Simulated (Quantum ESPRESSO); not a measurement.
# Band gap under strain: Zr₂CF₂ MXene monolayer

Runs of a Zr₂CF₂ MXene monolayer, by PBE in Quantum ESPRESSO; each point is a run of its own.

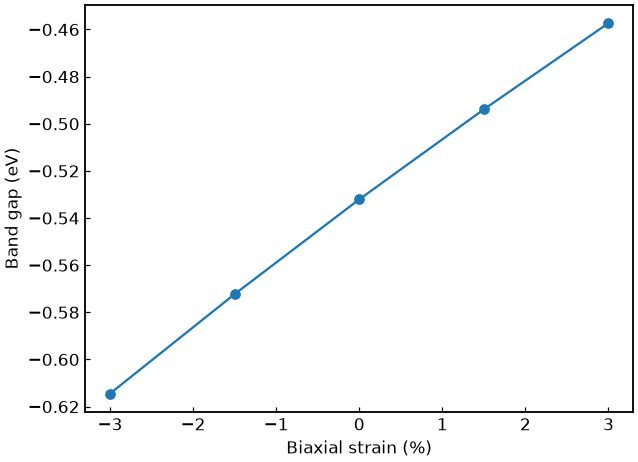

The gap is −0.53 eV in the starting cell, from which the strain counts, −0.61 eV at −3 % and −0.46 eV at +3 %. The gaps are taken between the mesh's k-points, so a finer mesh can make them a little smaller.

| Biaxial strain (%) | Band gap (eV) |
| --- | --- |
| −3 | −0.614 |
| −1.5 | −0.572 |
| 0 | −0.532 |
| 1.5 | −0.494 |
| 3 | −0.457 |

Values given without a source come from calculations.

Run time: 5.5 min on 2 MPI ranks of Arm Neoverse V2, shared host (Quantum ESPRESSO, whole script of 5 runs, PBE, Zr2CF2, k-mesh 12×12×1, cutoff 40 Ry).

[This study's Quantum ESPRESSO runs used version 7.5.]
